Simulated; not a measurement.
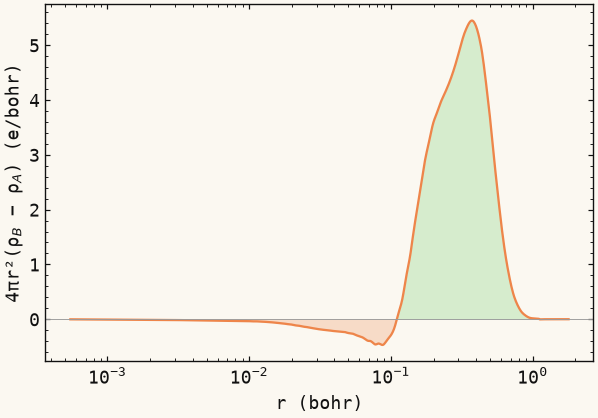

Two charge states of uranium were computed: U³⁵⁺ in [Kr] 4d10 4f11 (4f5/2: 6, 4f7/2: 5); U³⁷⁺ in [Kr] 4d10 4f9 (4f5/2: 6, 4f7/2: 3). Theory: Dirac Kohn-Sham, PBE, spin-unpolarised, spherical densities, finite nucleus (computed with the in-house radial solver).

The plot shows the radial density of run B less that of run A; on the logarithmic r axis, areas aren't charges.

**Assign A and B and describe the change of the density.**

A is U³⁷⁺ in [Kr] 4d10 4f9 (4f5/2: 6, 4f7/2: 3); B is U³⁵⁺ in [Kr] 4d10 4f11 (4f5/2: 6, 4f7/2: 5). B holds 2.0 electrons more than A where the difference is positive (most at r = 0.37 bohr) and hardly less anywhere, a net change of +2. The energy of B less that of A is −3035 eV.

Of two timed runs behind this, the shorter needed 0.08 s of wall time and the longer 0.09 s, on one thread (processor not recorded).
